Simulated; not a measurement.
# C$_{3}$H$_{4}$F: single-point calculation

C$_{3}$H$_{4}$F, multiplicity 2, computed with PBE/def2-SVP, UKS.

The geometry was optimised with r2SCAN/def2-SVP.

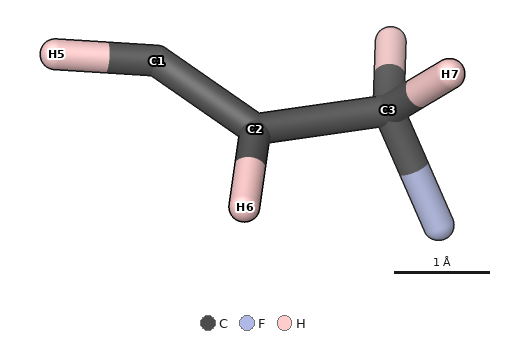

**Figure 1.** The structure as given in the input (stick view, seen at a tilt; atoms are numbered from 1 in the order of the input). Bond lengths as drawn: C–C 1.32 to 1.50 Å, C–F 1.38 Å and C–H 1.09 to 1.11 Å.

Key numbers

| quantity | value |
| --- | --- |
| outcome | converged |
| total energy | −216.030178 hartree |
| basis functions | 76 |
| ⟨S²⟩ | 0.759 |
| SCF solution under orbital rotations | stable |
| hardware | 1 thread of Arm Neoverse V2, 24 GiB of memory available, shared host |
| wall time | 2.3 s |
| peak memory | 0.11 GiB |

The input
```yaml
crystal:
  periodic: [false, false, false]
  atoms:
    - symbol: C
      position_ang: [-0.723043, -0.146642, -1.167765]
    - symbol: C
      position_ang: [0.312364, -0.355432, -0.381058]
    - symbol: C
      position_ang: [0.446735, 0.164497, 1.019494]
    - symbol: F
      position_ang: [1.676203, 0.778628, 1.179416]
    - symbol: H
      position_ang: [-1.054214, -0.428044, -2.167452]
    - symbol: H
      position_ang: [1.162696, -0.970624, -0.729966]
    - symbol: H
      position_ang: [0.392318, -0.671806, 1.741745]
    - symbol: H
      position_ang: [-0.353159, 0.886923, 1.252686]
basis:
  gaussian:
    orbitals: def2-SVP
hamiltonian:
  xc: {name: PBE}
magnetization:
  spin_polarized: true
  initial_magnetization: 1
```

Launch command:
```bash
dft run job.yaml --threads 1 --pin off --max-ram 3480MiB --events-out events.jsonl --progress --plain --runs-dir runs
```

The program's output
```
Functional definition: PBE
  name "PBE"
  parameter kappa = 0.804
  parameter beta = 0.06672455060314922
  exchange = pbe_x(kappa = kappa, mu = beta*pi^2/3)
  correlation = pbe_c(beta = beta)
854 factors; their error is unknown
mean field evaluation 1: about -5873.2525 eV, gradient 3.1e1 eV
mean field evaluation 2: about -5869.6152 eV, gradient 4.0e1 eV
mean field evaluation 4: about -5878.4665 eV, gradient 3.4e0 eV
mean field evaluation 8: about -5878.4803 eV, gradient 1.8e-1 eV
mean field evaluation 16: about -5878.4806 eV, gradient 2.3e-4 eV
mean field -5878.48058117 eV, -216.0301767807 hartree, gradient 1.0e-5 eV, S^2 0.759153; 0 other end points of the search recorded, 0 dependent functions left out
reference -5878.48060612 eV, -216.0301776975 hartree; 16, 15 occupied and 60, 61 virtual orbitals, 854 factors
Total energy: -5878.48060612 eV, -216.0301776975 hartree
```
